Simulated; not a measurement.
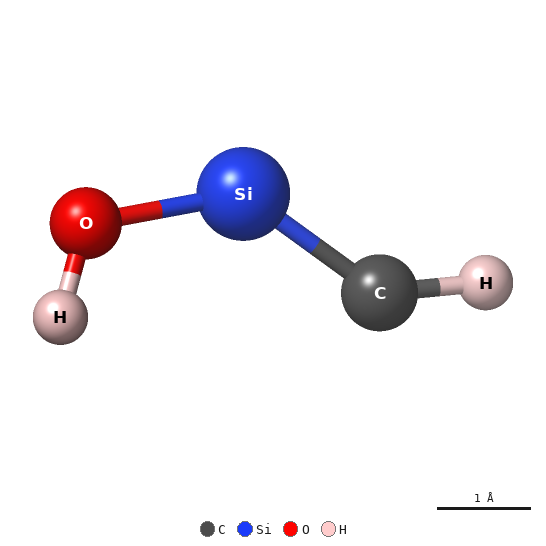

Starting geometry of the run.

Input:

```yaml
crystal:
  periodic: [false, false, false]
  atoms:
    - {symbol: C, position_ang: [-1.139661, 0.782761, 0.542674]}
    - {symbol: Si, position_ang: [0.351378, -0.317328, 0.576176]}
    - {symbol: O, position_ang: [1.459329, -1.001131, -0.705190]}
    - {symbol: H, position_ang: [-1.926097, 1.281878, 1.317269]}
    - {symbol: H, position_ang: [1.255052, -0.746181, -1.730929]}
basis:
  gaussian: {orbitals: def2-SVP}
hamiltonian: {xc: pbe, dispersion: d4}
relax: {f_tol: 0.03, max_steps: 250}
```

Command:

```sh
dft run in.yaml --threads 2 --pin off --events-out ev --progress --plain --max-ram 4352MiB
```

What the program printed (its end):

```
mean field -10978.34871267 eV, -403.4468737985 hartree, gradient 1.5e-5 eV, S^2 0.000000; 1 other end points of the search recorded, 0 dependent functions left out
the calculation of the forces begins
reference -10978.34873858 eV, -403.4468747509 hartree; 15, 15 occupied and 41, 41 virtual orbitals, 613 factors
Total energy: -10978.42640633 eV, -403.4497289878 hartree
Atom 0 at    -1.044167     0.719146     0.478306 Å, force     0.002256    -0.001872     0.002183 eV/Å
Atom 1 at     0.303632    -0.274827     0.503612 Å, force     0.000823    -0.000369    -0.002287 eV/Å
Atom 2 at     1.340254    -0.920534    -0.636600 Å, force     0.000581    -0.000775     0.003391 eV/Å
Atom 3 at    -1.738022     1.153990     1.215034 Å, force    -0.001951     0.001554    -0.001247 eV/Å
Atom 4 at     1.138305    -0.677777    -1.560351 Å, force    -0.001708     0.001462    -0.002039 eV/Å
Dipole moment:     0.120249    -0.064474    -0.235656 e Å
```

Run time: the run behind this (5 atoms in its input) took 4.8 s of wall time on 2 threads of Arm Neoverse V2. The host was shared, so the time is rough. The program was a development build.
